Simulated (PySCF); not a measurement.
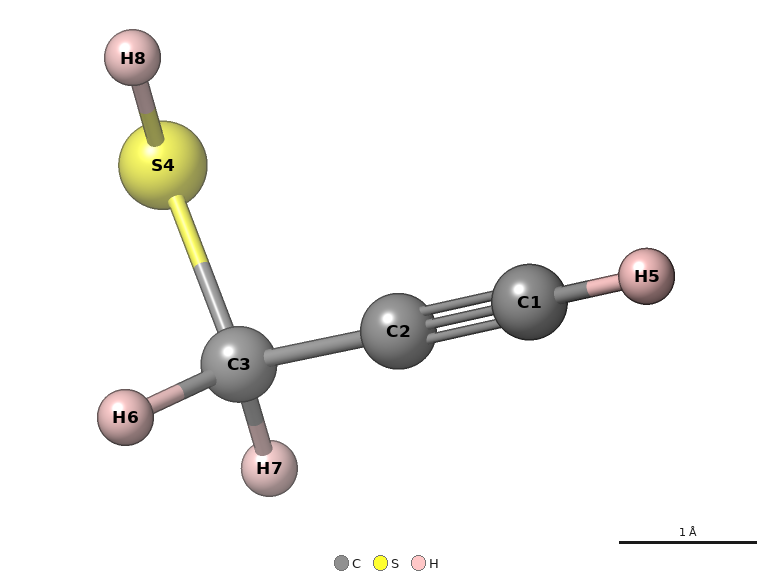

Orthographic view. Atoms fade into the background with distance from the viewer. The geometry was computed by an optimisation with PBE0-D3(BJ)/def2-SVP. No frequency run is at hand to confirm it as a minimum.

Write a MOL file (V2000) with the atoms in numerical order, bonds sorted by atom number with the orders drawn, and coordinates in the frame of the picture: x right, y up, z towards the viewer, origin at the mean position.

```
C3H4S
                    3D

  8  7  0  0  0  0  0  0  0  0999 V2000
    1.5900   -0.0300    1.0900 C   0  0  0  0  0  0  0  0  0  0  0  0
    0.6300   -0.2400    0.3900 C   0  0  0  0  0  0  0  0  0  0  0  0
   -0.5400   -0.4900   -0.4400 C   0  0  0  0  0  0  0  0  0  0  0  0
   -1.1000    0.9700   -1.3900 S   0  0  0  0  0  0  0  0  0  0  0  0
    2.4400    0.1600    1.7100 H   0  0  0  0  0  0  0  0  0  0  0  0
   -1.3700   -0.8800    0.1700 H   0  0  0  0  0  0  0  0  0  0  0  0
   -0.3200   -1.2500   -1.2000 H   0  0  0  0  0  0  0  0  0  0  0  0
   -1.3200    1.7600   -0.3200 H   0  0  0  0  0  0  0  0  0  0  0  0
  1  2  3  0
  1  5  1  0
  2  3  1  0
  3  4  1  0
  3  6  1  0
  3  7  1  0
  4  8  1  0
M  END
```

Run time: the PBE0-D3(BJ)/def2-SVP geometry optimisation behind this (8 atoms in its input) took 10 s of wall time on one thread of Intel Xeon Platinum 8488C, with a peak memory of 0.34 GiB. The host was shared with other jobs, which can slow a run.
